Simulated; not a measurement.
AgAuSe$_{2}$: single-point calculation (part 1 of 2)

AgAuSe$_{2}$ (R-3m, 4 atoms in the cell), computed with DFT PBE+U, scalar-relativistic, plane waves, PAW, Ueff = 1 eV on Au atom 2 d, spin-polarised.

The structure was built on a prototype by a generator; it need not be a known phase. It belongs to a series of runs on one base structure; here: natural orbitals of the symmetric run, filled by rank.

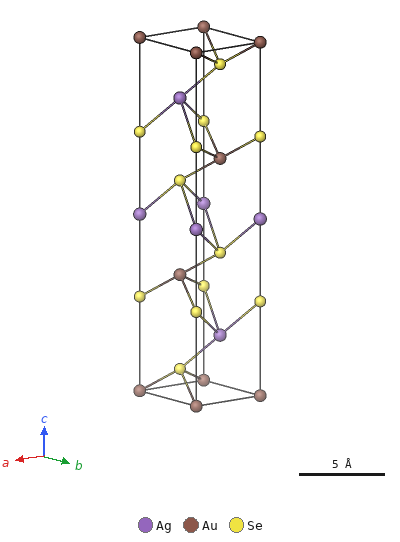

**Figure 1.** The structure as given in the input (ball-and-stick view of the cell 3 times as large as that of the calculation, set on its symmetry axes, seen at an oblique angle). An atom can appear more than once, as a periodic image.

### The input
```yaml
crystal:
  lattice:
    - [2.06276648, 1.19093878, 7.48862946]
    - [-2.06276648, 1.19093878, 7.48862946]
    - [0.0, -2.38187756, 7.48862946]
  atoms:
    - { symbol: Ag, position: [0.5, 0.5, 0.5] }
    - { symbol: Au, position: [0.0, 0.0, 0.0], spin: 2.0 }
    - { symbol: Se, position: [0.2667, 0.2667, 0.2667] }
    - { symbol: Se, position: [0.7333, 0.7333, 0.7333] }
basis:
  ecutwfc: 420
  ecutrho_ratio: 4
kpoints:
  mp_grid: { grid: [5, 5, 5] }
hamiltonian:
  xc: pbe
  hubbard:
    sites:
      - { site: 1, l: d, u_eff: 1.0, starting_ns: [{ spin: up, occupation_matrix: s1up }, { spin: down, occupation_matrix: s1down }] }
    occupation_matrices:
      s1up:
        matrix:
          - [0.97, 0.0, 0.0, 0.0, 0.0]
          - [0.0, 0.97, 0.0, 0.0, 0.0]
          - [0.0, 0.0, 0.97, 0.0, 0.0]
          - [0.0, 0.0, 0.0, 0.97, 0.0]
          - [0.0, 0.0, 0.0, 0.0, 0.97]
      s1down:
        matrix:
          - [0.97, 0.0, 0.0, 0.0, 0.0]
          - [0.0, 0.37316, 0.0, 0.0, 0.45911]
          - [0.0, 0.0, 0.37445, 0.45945, 0.0]
          - [0.0, 0.0, 0.45945, 0.61555, 0.0]
          - [0.0, 0.45911, 0.0, 0.0, 0.61684]
    ns_hold: { iters: 10 }
scf:
  occupations: { method: gaussian, width: 0.05 }
  lower_state_search: "off"
  max_iter: 150
output:
  forces: true
  stress: true
  eigenvalues: true
  populations: true
  hubbard: { sites: [{ site: 1, l: d }] }
  write_density: true
  write_potential: true
  elf: true
  volumetric_format: npy
magnetization:
  spin_polarized: true
```

Launch command:
```bash
dft run input.yaml --threads 2 --pin off --max-ram 3072MiB --backend cpu --events-out ev --progress --plain --runs-dir out
```

### Log
```
Warning: crystal.symmetry: narrowed to the stabiliser of the occupation matrices — unitary ops 12 → 4; lowered by the specified shell (site 1, l: d); largest admitted image defect 4.4e-16, smallest excluded 9.7e-4 — at a rounding scale rather than a splitting's, so precision (not physics) most likely lowered the group: (i) a fixed point transcribed at too few decimals — re-emit the block at full precision (to 7 decimals or more, rounded to nearest) from a symmetrised source (a converged report's `n_mat` / `n_mat_spinor`) (of a frozen-density pass: in the run whose state it reads); (ii) an ideal-frame block (an integer orbital projector, an idealised texture) on a cell whose axes stand turned off the Cartesian frame, by the skew part of `crystal.lattice` components quoted to fewer than ~8 significant digits (a pasted vc-relax cell, a converted CIF) or by a rigid turn of the whole cell — no re-emission of the block helps: idealise the lattice (type its vectors, and each `position_ang` with them, on the ideal axes at full precision, or, with the positions in fractional coordinates, give it by lengths and angles where the standard orientation, in which the cell is then laid, is the block's frame; more digits alone cure only the first) (of a frozen-density pass: in the run whose state it reads); (iii) or the lowering is deliberate and this small, and then it is physics — the group the occupation matrices admit
basis.fft_grid_basis auto: the FFT boxes are laid along the combinations [[1, -1, 0], [0, 1, 0], [0, -1, 1]] of the cell's own vectors, 4.126, 7.858 and 4.126 Å long. The dense box has 30×54×30 points. Along the cell's own vectors, as sized, it would have 54×54×54, 3.24 times as many. Of the 12 symmetry operations that the crystal satisfies within crystal.symmetry.tolerance (time reversal apart; of a slab, those that keep its plane) the dense box along the cell's own vectors carries 12, and the one as laid loses 8 of those. basis.fft_grid_basis: typed keeps the cell's own vectors: state it where this run's energies or levels are differenced outside the engine with another run's, or held beside a run that keeps those vectors. Those combinations have planes normal to reciprocal vector 3, as the cell's own vectors have. Each planar average written beside output.write_density, output.write_potential has a row for each plane of the box: 30. The volumetric files lie along those combinations, not along the cell's own vectors: a cube or XSF file states them, and fields.json those of NumPy files.
Ag: projections on atomic orbitals take those of the free atom [Ar 3d10] 4s2 4p6 4d10 5s1, of charge +0.00 (hamiltonian.pseudopotentials.projection_atoms); the dataset's partial waves leave at most 1.2e-5 of an orbital's norm unspanned inside its sphere
Au: projections on atomic orbitals take those of the free atom [Kr 4d10 4f14] 5s2 5p6 5d10 6s1, of charge +0.00 (hamiltonian.pseudopotentials.projection_atoms); the dataset's partial waves leave at most 9.9e-5 of an orbital's norm unspanned inside its sphere
Se: projections on atomic orbitals take those of the free atom [Ar] 3d10 4s2 4p4, of charge +0.00 (hamiltonian.pseudopotentials.projection_atoms); the dataset's partial waves leave at most 2.3e-6 of an orbital's norm unspanned inside its sphere
Engine: dft, aarch64-unknown-linux-gnu
Pseudopotentials: kind: paw
Pseudopotential: Ag, paw, valence charge 19, recommended cutoff 420 eV (normal), Ag.paw
Pseudopotential: Au, paw, valence charge 19, recommended cutoff 420 eV (normal), Au.paw
Pseudopotential: Se, paw, valence charge 16, recommended cutoff 420 eV (normal), Se.paw
Functional definition: PBE
  parameter kappa = 0.804
  parameter beta = 0.06672455060314922
  exchange = pbe_x(kappa = kappa, mu = beta*pi^2/3)
  correlation = pbe_c(beta = beta)
Crystal: 4 atoms, lattice volume = 110.381 Å³
Basis set: ecut = 420 eV, 2143 PW (Γ), FFT grids on a1−a2, a2, −a2+a3, exchange–correlation on 60×108×60 points (8 copies of the dense FFT grid, shifted against one another)
Bands: 44, of which v1, the nominal top of the filled ones, is band 35 counted from 1 (34 counted from 0)
Symmetry: 4 space group operations
k-points: 39 of 125
Non-local potential: Ag, projectors of the file, l = 0: 3, l = 1: 2, l = 2: 2, l = 3: 1
Non-local potential: Au, projectors of the file, l = 0: 3, l = 1: 2, l = 2: 2, l = 3: 1
Non-local potential: Se, projectors of the file, l = 0: 2, l = 1: 2, l = 2: 3, l = 3: 1
PAW form: soft (Blöchl's): semilocal exchange-correlation on the pseudo side does not see the compensation charge
PAW one-centre angular grid: Ag, 590 points (default); XC on 64 Gauss nodes
PAW one-centre angular grid: Au, 590 points (default); XC on 64 Gauss nodes
PAW one-centre angular grid: Se, 590 points (default); XC on 64 Gauss nodes
Initial density: superposition of atomic densities (chi_scale 0.1, normalization cell, long waves kept (reshape's long-wave potential 0.29 eV rms))
Starting moments: Σ|m| = 2 μB on 1 of 4 sites
Initial wavefunctions: pseudopotential atomic-orbital guess
Functional: x = pbe(κ = 0.804, μ = 0.2195149727645171), c = pbe(β = 0.06672455060314922)
```

Time and hardware: the run behind this (4 atoms in its input) took 23 s of wall time on 2 threads of Arm Neoverse V2, with a peak memory of 0.68 GiB. The host was shared, and the program was a development build.
